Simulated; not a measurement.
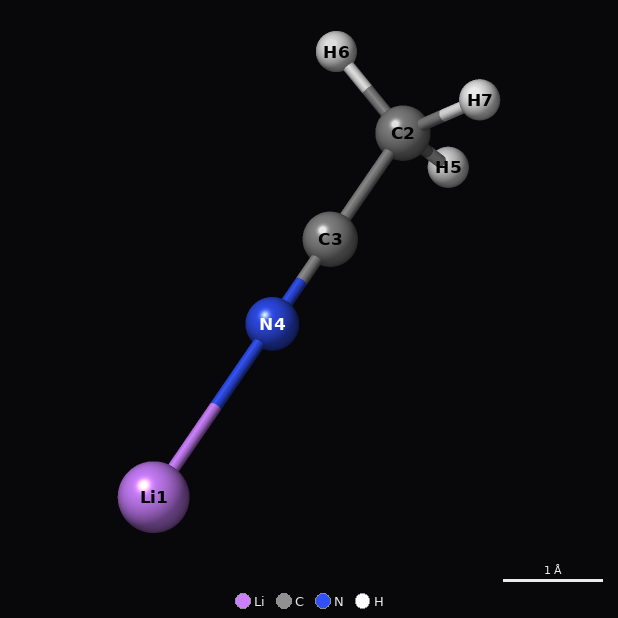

Simulated data, not a measurement (program: the program).

Numbered structure. Charge +1, singlet. Geometry: a pair of rigid molecules at a changed separation.

Give these bond angles: C3–C2–H5, H5–C2–H6, C2–C3–N4, Li1–N4–C3.

```json
{"angle": "C3–C2–H5", "degrees": "109.6"}
{"angle": "H5–C2–H6", "degrees": "109.4"}
{"angle": "C2–C3–N4", "degrees": "180.0"}
{"angle": "Li1–N4–C3", "degrees": "180.0"}
```

Time and hardware: the PBE-D4/def2-TZVPPD run behind this (7 atoms in its input) took 1.8 s (wall time) on 2 threads of Arm Neoverse V2. The host was shared, and the program was a development build.
